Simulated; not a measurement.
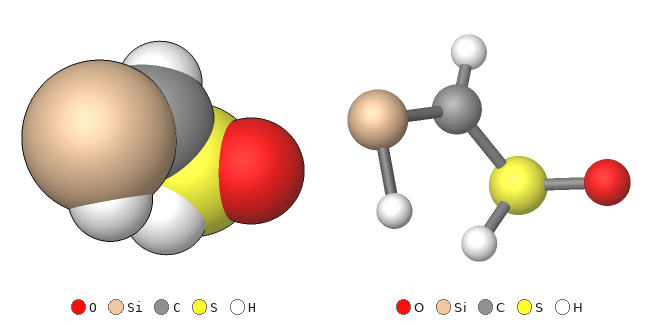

Both panels show the same species.

The species has charge −1 and is a spin singlet. Computed geometry: PBE-D4/def2-SVPD optimisation. No frequency run is at hand to confirm it as a minimum.

Give the formula.

CH₃OSSi⁻, 7 atoms: 1 carbon, 3 hydrogen, 1 oxygen, 1 sulfur and 1 silicon.

Count the bonded pairs by element.

1 C–Si, 1 O–S, 1 Si–H, 1 C–S, 1 C–H, 1 S–H. Sticks follow a distance rule.

What is the point group of this geometry?

C1.

How many atoms are distinct by symmetry?

7: 1 O, 1 Si, 1 C, 1 S, 1 H, 1 H, 1 H.

Timing: a run of the calculation behind this (7 atoms in its input) took 93 s of wall time on 2 threads of Intel Xeon Platinum 8259CL. The host was shared, so the time is rough. The program was a development build.
